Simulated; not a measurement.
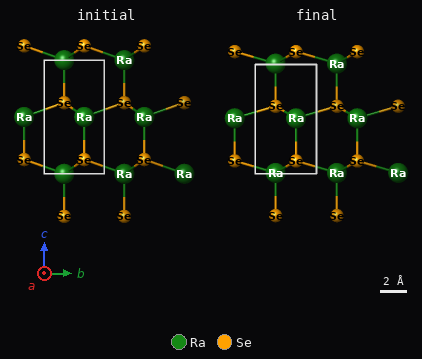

The structure of a crystal of RaSe (built on the wurtzite type) (coarse preliminary run) before (left) and after (right) a relaxation, at one scale.

Style: ball-and-stick. Shown: the cell of the calculation, repeated 1 × 2 × 1 with one cell outlined, along the a axis.

Computed with DFT PBE, scalar-relativistic, plane waves, PAW.

The input:
```yaml
crystal:
  lattice:
    - [5.4786767134, 0.0, 0.0]
    - [-2.7393383567, 4.744673213, 0.0]
    - [0.0, 0.0, 8.9728075181]
  atoms:
    - { symbol: Ra, position: [0.6666666667, 0.3333333333, 0.0] }
    - { symbol: Ra, position: [0.3333333333, 0.6666666667, 0.5] }
    - { symbol: Se, position: [0.6666666667, 0.3333333333, 0.6252] }
    - { symbol: Se, position: [0.3333333333, 0.6666666667, 0.1252] }
basis:
  ecutwfc: 600
  ecutrho_ratio: 5
kpoints:
  mp_grid: { grid: [4, 4, 2] }
hamiltonian:
  xc: pbe
scf:
  occupations: { method: gaussian, width: 0.05 }
output:
  forces: true
  stress: true
  eigenvalues: true
relax:
  f_tol: 0.04
  max_steps: 40
  cell: { stress_tol: 0.4, fix: [volume] }
```

> What changed between the two?

After 2 accepted moves (3 points after the start) the energy has fallen by 5.6 meV per atom. Largest force component: 0.054 eV/Å at the start, 0.0092 eV/Å at the end. The pressure goes from −1.63 to −1.71 GPa. The SCF was repeated once at an unchanged geometry on a basis and grid sized afresh for the cell, which shifted the energy by less than 0.05 meV per atom at most. The largest moves relative to the cell, 0.067 Å, are those of Ra1, Ra2, Se3 and Se4. Ra2 goes along +c. Largest moves by element: Ra 0.067 Å, Se 0.067 Å. The drawn cell changes at constant volume: a = b 5.479 → 5.587 Å (+2.0 %), c 8.973 → 8.629 Å (−3.8 %). Near-neighbour distances that change, for instance: Ra1–Se4 3.357 → 3.362 Å, Ra1–Se3 3.363 → 3.367 Å. Bond angles that change, for instance: Se3–Ra1–Se4 109.6° → 106.4°, Ra1–Se4–Ra2 109.6° → 106.4°, Ra1–Se4–Ra1 109.4° → 112.4°. The space group stays P6_3mc (No. 186). The run took roughly 80 core-seconds on a shared host.
